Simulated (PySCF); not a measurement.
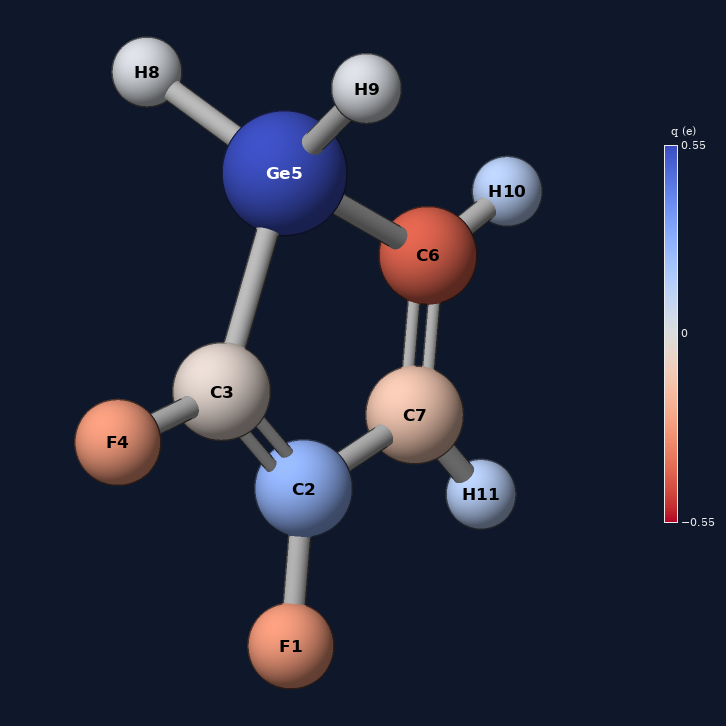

Atoms are coloured by their Mulliken charges. Computed geometry: PBE0-D3(BJ)/def2-SVP optimisation. No frequency run is at hand to confirm it as a minimum. Level of theory: PBE0/pcSseg-1 in chloroform (IEF-PCM) (PySCF 2.14.0).

Give the Mulliken charges atom by atom.

```json
{"atom": "F1", "value (e)": "−0.27"}
{"atom": "C2", "value (e)": "0.25"}
{"atom": "C3", "value (e)": "−0.04"}
{"atom": "F4", "value (e)": "−0.26"}
{"atom": "Ge5", "value (e)": "0.54"}
{"atom": "C6", "value (e)": "−0.40"}
{"atom": "C7", "value (e)": "−0.12"}
{"atom": "H8", "value (e)": "0.02"}
{"atom": "H9", "value (e)": "0.02"}
{"atom": "H10", "value (e)": "0.13"}
{"atom": "H11", "value (e)": "0.14"}
```

Mulliken values depend strongly on the basis set and can even reverse the polarity of a bond.

Timing: the PBE0/pcSseg-1 NMR shielding run behind this (11 atoms in its input) took 18 s (wall time) on one thread of Arm Neoverse V1, with a peak memory of 0.79 GiB. The host was shared, so the time is rough.
